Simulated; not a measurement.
# Run report: CHF2, single-point calculation

- system: CHF2, multiplicity 2
- method: SVWN5/def2-TZVPP, UKS

The geometry was optimised with PBE0/def2-SVP.

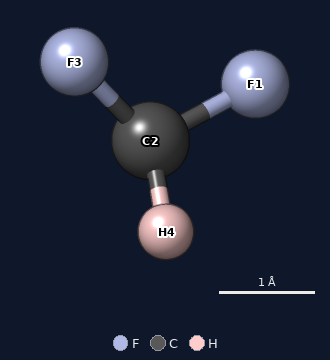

Figure 1. The structure (ball-and-stick view, seen at a tilt; atoms are numbered from 1 in the order of the input). Bond lengths as drawn: C–F 1.32 Å and C–H 1.10 Å.

Input:
```yaml
crystal:
  periodic: [false, false, false]
  atoms:
    - {symbol: F, position_ang: [-1.071486, 0.160714, 0.696819]}
    - {symbol: C, position_ang: [0.020744, 0.047292, -0.030280]}
    - {symbol: F, position_ang: [1.078671, -0.207364, 0.711640]}
    - {symbol: H, position_ang: [0.164671, 0.858658, -0.760079]}
basis:
  gaussian: {orbitals: def2-TZVPP}
hamiltonian: {xc: {name: SVWN5}}
magnetization: {spin_polarized: true, initial_magnetization: 1}
```

Machine: 1 thread of Arm Neoverse V2, 24 GiB of memory available, shared host.

Command:
```bash
dft run molecule.yaml --threads 1 --pin off --max-ram 3480MiB --events-out events.jsonl --progress --plain --runs-dir runs
```

Output:
```
Functional definition: SVWN5
  name "SVWN5"
  exchange = slater_x
  correlation = vwn5_c
551 factors; their error is unknown
mean field evaluation 1: about -6442.4006 eV, gradient 2.0e1 eV
mean field evaluation 2: about -6442.1642 eV, gradient 2.2e1 eV
mean field evaluation 4: about -6443.7589 eV, gradient 2.1e0 eV
mean field evaluation 8: about -6443.7631 eV, gradient 2.5e-2 eV
mean field evaluation 16: about -6443.7631 eV, gradient 3.6e-5 eV
mean field -6443.76306441 eV, -236.8039248774 hartree, gradient 3.6e-5 eV, S^2 0.751283; 0 other end points of the search recorded, 0 dependent functions left out
reference -6443.76308540 eV, -236.8039256491 hartree; 13, 12 occupied and 94, 95 virtual orbitals, 551 factors
Total energy: -6443.76308540 eV, -236.8039256491 hartree
```

Results in brief:

| quantity | value |
| --- | --- |
| outcome | converged |
| total energy | −236.803926 hartree |
| basis functions | 107 |
| ⟨S²⟩ | 0.751 |
| SCF solution under orbital rotations | stable |
| wall time | 0.9 s |
| peak memory | 0.13 GiB |
